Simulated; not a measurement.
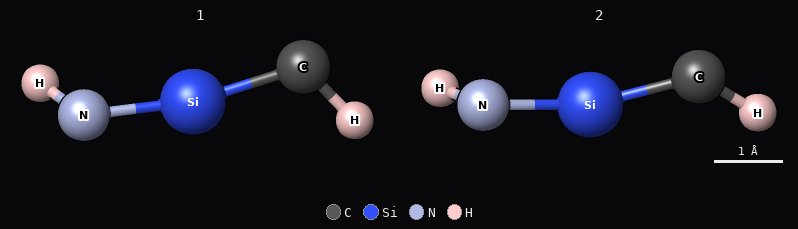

Two geometries of CH2NSi (charge −1), drawn at one scale. One is the start of a relaxation, the other its converged end. Style: ball-and-stick. Shown at a tilt.

Computed with an electronic-structure code, RKS PBE0-D4/def2-TZVPD. Set-up: force threshold 0.005 eV/Å; at most 200 steps.

**Which one is relaxed?**

Structure 2 is the relaxed one. The C atom moves most after the best rigid fit: 0.19 Å. By element the largest moves are C 0.19 Å, N 0.16 Å, H 0.14 Å, Si 0.09 Å. Among the contacts that change: C–Si 1.715 → 1.661 Å, C–H 1.115 → 1.087 Å, N–Si 1.648 → 1.635 Å, H–N 1.025 → 1.014 Å. Bond angles that change, for instance: Si–C–H 116.4° → 129.4°, C–Si–N 167.6° → 157.2°, Si–N–H 117.6° → 115.3°. The energy falls by 11.0 kJ/mol in 7 accepted moves (9 points after the start). Largest force component: 0.67 eV/Å at the start, 0.004 eV/Å at the end. The line search rejected the trial steps at points 1, 7 of the run, counted from 0.

The PBE0-D4/def2-TZVPD relaxation behind this (5 atoms in its input) took 23 s of wall time on 2 threads of Arm Neoverse V1. The command was `dft run in.yaml --threads 2 --pin off --events-out ev --progress --plain --max-ram 4352MiB`. The host was shared with other jobs. The program was a development build.
